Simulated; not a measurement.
# Density of states of amorphous Ga₂O₃ at 5.24 g/cm³ by PBEsol, PBE, r²SCAN and HSE06

Amorphous Ga₂O₃ at 5.24 g/cm³. The cell has 80 atoms. It was melted and quenched with a machine-learned potential, then relaxed with PBE. The same atoms were then run with PBEsol, PBE, r²SCAN and HSE06, each at the Γ point alone. Each curve has its zero at its own highest filled level.

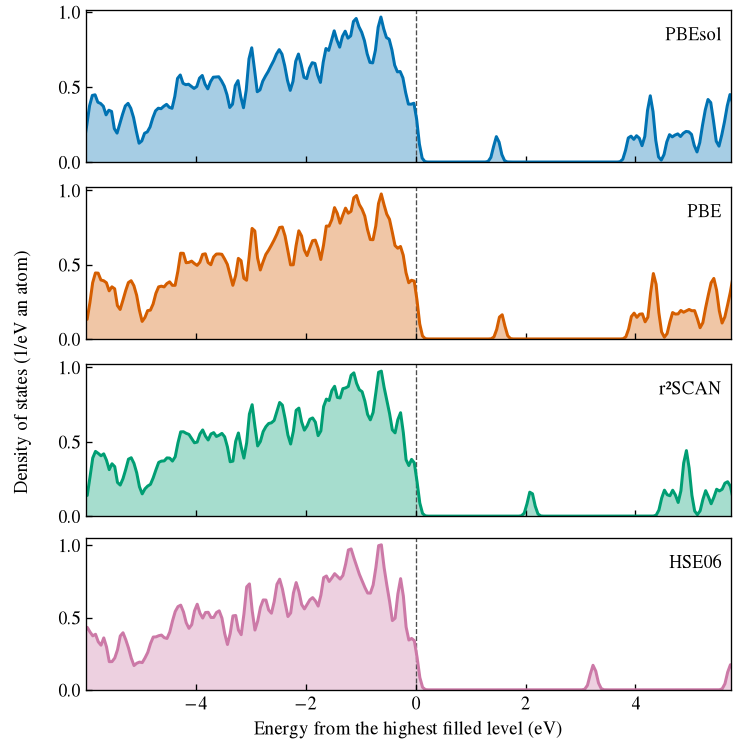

```
functional  gap (eV)
    PBEsol      1.48
       PBE      1.56
    r²SCAN      2.10
     HSE06      3.23
```

The lone PBEsol peak at 1.5 eV is a single level: the Γ point catches only the bottom of that band here and with the other functionals, and more k-points would fill the empty stretch above it. From PBEsol to HSE06 the gap grows by 1.75 eV, from 1.48 to 3.23 eV.

Values given without a source come from calculations.

What the underlying runs cost (SCF and DOS, Ga2O3, 80 atoms, k-mesh 1×1×1), all on 4 threads of Arm Neoverse V2, shared host:

| level | cutoff | wall time |
| --- | --- | --- |
| PBE | 420 eV | 20 s |
| HSE06 | 420 eV | 4.5 min |
| r2SCAN | 500 eV | 38 s |
| PBEsol | 420 eV | 18 s |
